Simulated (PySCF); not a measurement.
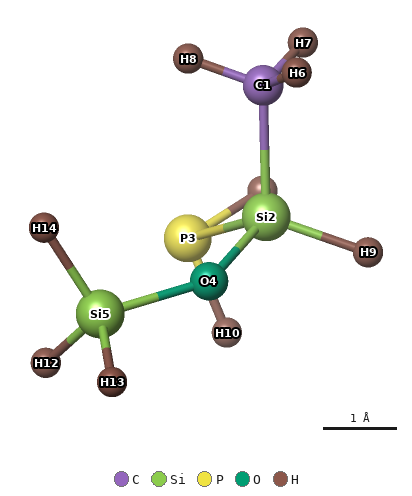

Figure 1. The structure (ball-and-stick view, seen at a tilt; atoms are numbered from 1 in the order of the input).

**What a change does: excited-state calculation on CH9OPSi2**

System: CH9OPSi2, SMILES C[Si@H](P)O[SiH3].
Method of run A: TDDFT HF/def2-SVPD, vertical, gas phase, core orbitals frozen in the response (PySCF 2.14.0).

The geometry comes from this level: PBE0-D3(BJ)/def2-SVP. Text and figures count atoms from 1; the logs count them from 0 in places.

Input file, run A:
```
{"job": {"kind": "uv", "xc": "HF", "basis": "def2-SVPD", "ip": true}, "charge": 0, "multiplicity": 1}
C     -1.466583    -1.217888     0.807804
Si    -0.232632     0.137864     0.444962
P     -0.973736     1.315958    -1.347494
O      1.250754    -0.509902     0.057908
Si     2.103933    -1.221674    -1.173066
H     -1.110878    -1.851957     1.635076
H     -2.441604    -0.794412     1.096521
H     -1.618682    -1.857343    -0.075664
H     -0.031697     0.994482     1.650068
H     -0.106353     2.426461    -1.111420
H     -2.056884     1.884933    -0.606518
H      2.124145    -0.332015    -2.373767
H      3.498331    -1.454163    -0.702979
H      1.486238    -2.529411    -1.551383
```

The first line tells a small driver script what to run in PySCF; the rest is the geometry in Å.

Hardware: 1 CPU thread, shared host.

Output (run A):
```
final grid: 106544 points
cycle   1  E = -1036.2122447767  dE =  3.781e-02  |g| = 5.756e-01  |ddm| = 4.164e+00
cycle   2  E = -1036.2827727225  dE = -7.053e-02  |g| = 3.491e-01  |ddm| = 1.312e+00
cycle   3  E = -1036.3074574110  dE = -2.468e-02  |g| = 7.036e-02  |ddm| = 4.174e-01
cycle   4  E = -1036.3093704949  dE = -1.913e-03  |g| = 1.058e-02  |ddm| = 2.413e-01
cycle   5  E = -1036.3094485478  dE = -7.805e-05  |g| = 3.192e-03  |ddm| = 4.645e-02
cycle   6  E = -1036.3094576094  dE = -9.062e-06  |g| = 9.265e-04  |ddm| = 1.337e-02
cycle   7  E = -1036.3094583881  dE = -7.788e-07  |g| = 2.481e-04  |ddm| = 3.408e-03
cycle   8  E = -1036.3094584446  dE = -5.642e-08  |g| = 5.546e-05  |ddm| = 1.123e-03
cycle   9  E = -1036.3094584475  dE = -2.950e-09  |g| = 1.842e-05  |ddm| = 2.596e-04
cycle  10  E = -1036.3094584478  dE = -2.699e-10  |g| = 5.560e-06  |ddm| = 7.268e-05
converged SCF energy = -1036.3094584478

Static polarisability (au): isotropic 89.162, principal 80.878 89.960 96.648

Singlet excitations
state   eV       nm        f      main configurations
  1   6.8707    180.5   0.02049   H->L+5 0.48, H->L+2 0.18, H->L+9 0.10
  2   7.2189    171.7   0.05774   H->L 0.59, H->L+8 0.11, H->L+3 0.11
  3   7.9011    156.9   0.41567   H->L+4 0.62, H->L+8 0.12
  4   8.2538    150.2   0.01701   H->L+5 0.26, H->L+2 0.24, H->L+9 0.14
  5   8.7143    142.3   0.01949   H-1->L 0.26, H->L+8 0.11
  6   8.8076    140.8   0.01620   H->L+8 0.15, H-1->L 0.12, H->L+6 0.09
  7   8.9500    138.5   0.02527   H-2->L 0.18, H-2->L+1 0.10, H-1->L 0.10
  8   9.0301    137.3   0.01274
  9   9.1415    135.6   0.12641   H-1->L+5 0.19, H-1->L+2 0.12, H->L+3 0.10
 10   9.3117    133.1   0.01536   H->L+3 0.21, H-3->L+1 0.09, H->L+9 0.08

Triplet excitations (Tamm-Dancoff, eV): 5.5805 5.6373 7.0358 7.2817
Vertical ionisation energy (delta-SCF) = 8.5927 eV
```

Run B used a changed input.

The two runs side by side:

```csv
quantity,run A,run B
outcome,converged,converged
total energy (hartree),−1036.309458,−1034.263470
HOMO (eV),−9.90,−6.33
LUMO (eV),2.28,−1.20
dipole moment (D),0.90,0.93
lowest excitation (eV),6.87,5.23
SCF iterations,10,14
strongest computed line (eV),7.90,6.71
basis functions,187,187
wall time (shared host),16 s,2.1 min
```

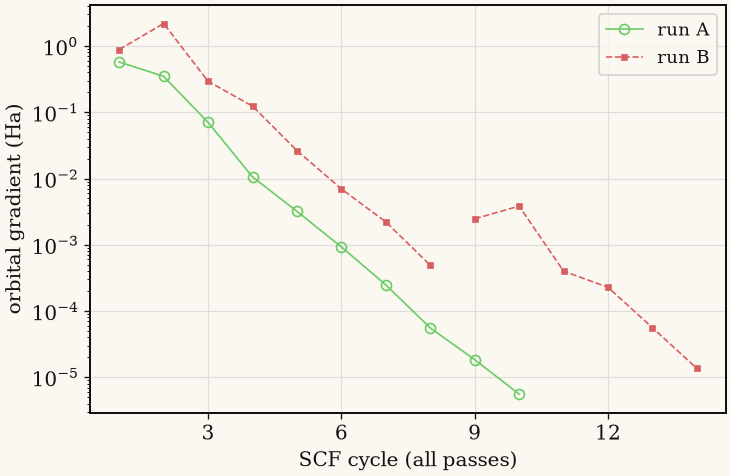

Figure 2. Convergence of the two runs: orbital gradient against the SCF cycle. A break in a curve parts two SCF passes (coarse and final grid). Run A takes 10 cycles in all, and run B takes 14.

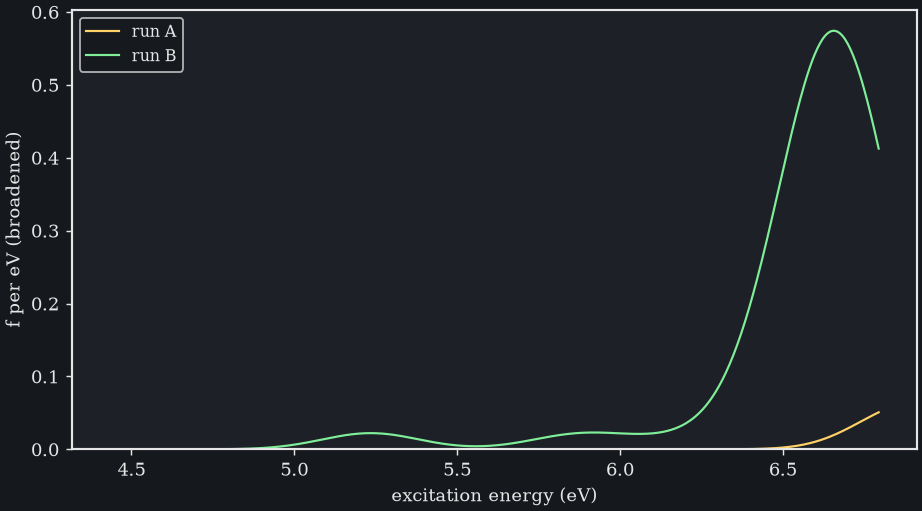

Figure 3. Absorption of the two runs from their computed states, each broadened by a Gaussian of 0.35 eV full width; the range ends where the shorter list of states ends.

Which change of the input explains these differences?

The change (lines with − go, lines with + come):
```diff
-"xc": "HF"
+"xc": "LDA"
```

The total energies belong to different methods, so their difference says nothing on which is more stable or more accurate. The HOMO goes from −9.90 to −6.33 eV. The LUMO goes from 2.28 to −1.20 eV. The dipole moment goes from 0.90 to 0.93 D. The lowest excitation goes from 6.87 to 5.23 eV. The strongest computed line goes from 7.90 to 6.71 eV (the strongest in each run, whichever transition that is). The method changes from HF to LDA. Exact exchange removes part of the self-interaction error of semilocal functionals, which pushes filled and empty levels apart. The SCF takes 14 iterations against 10.

Output (run B):
```
coarse grid: 12624 points
cycle   1  E = -1033.9629542878  dE =  1.464e-01  |g| = 8.865e-01  |ddm| = 4.757e+00
cycle   2  E = -1033.0817293081  dE =  8.812e-01  |g| = 2.191e+00  |ddm| = 3.282e+00
cycle   3  E = -1034.1049766839  dE = -1.023e+00  |g| = 2.934e-01  |ddm| = 2.633e+00
cycle   4  E = -1034.1241797548  dE = -1.920e-02  |g| = 1.238e-01  |ddm| = 5.495e-01
cycle   5  E = -1034.1279590674  dE = -3.779e-03  |g| = 2.645e-02  |ddm| = 1.691e-01
cycle   6  E = -1034.1281995743  dE = -2.405e-04  |g| = 6.968e-03  |ddm| = 5.853e-02
cycle   7  E = -1034.1282135737  dE = -1.400e-05  |g| = 2.211e-03  |ddm| = 1.543e-02
cycle   8  E = -1034.1282154511  dE = -1.877e-06  |g| = 4.908e-04  |ddm| = 5.184e-03
final grid: 106544 points
cycle   9  E = -1034.2634681296  dE = -1.779e-05  |g| = 2.469e-03  |ddm| = 7.598e-02
cycle  10  E = -1034.2634657070  dE =  2.423e-06  |g| = 3.831e-03  |ddm| = 7.765e-03
cycle  11  E = -1034.2634696647  dE = -3.958e-06  |g| = 3.995e-04  |ddm| = 4.726e-03
cycle  12  E = -1034.2634697019  dE = -3.726e-08  |g| = 2.277e-04  |ddm| = 8.783e-04
cycle  13  E = -1034.2634697122  dE = -1.024e-08  |g| = 5.590e-05  |ddm| = 2.926e-04
cycle  14  E = -1034.2634697130  dE = -7.963e-10  |g| = 1.357e-05  |ddm| = 1.052e-04
converged SCF energy = -1034.2634697130

Static polarisability (au): isotropic 102.595, principal 90.947 104.635 112.202

Singlet excitations
state   eV       nm        f      main configurations
  1   5.2342    236.9   0.00828   H->L 0.97
  2   5.8657    211.4   0.00669   H->L+1 0.88, H->L+3 0.09
  3   6.0031    206.5   0.00191   H-1->L 0.97
  4   6.1900    200.3   0.00344   H->L+2 0.87
  5   6.4236    193.0   0.01424   H-2->L 0.80, H->L+3 0.13
  6   6.5533    189.2   0.02183   H-1->L+1 0.69, H->L+4 0.23
  7   6.5963    188.0   0.05523   H->L+4 0.27, H-1->L+1 0.24, H->L+3 0.19
  8   6.6260    187.1   0.03251   H->L+4 0.39, H->L+5 0.27, H->L+3 0.18
  9   6.7055    184.9   0.09948   H->L+5 0.60, H->L+3 0.20
 10   6.7942    182.5   0.02406   H->L+6 0.85

Triplet excitations (Tamm-Dancoff, eV): 5.0098 5.4692 5.7625 5.8492
Vertical ionisation energy (delta-SCF) = 9.1114 eV
Vertical electron affinity (delta-SCF) = -0.7013 eV
```
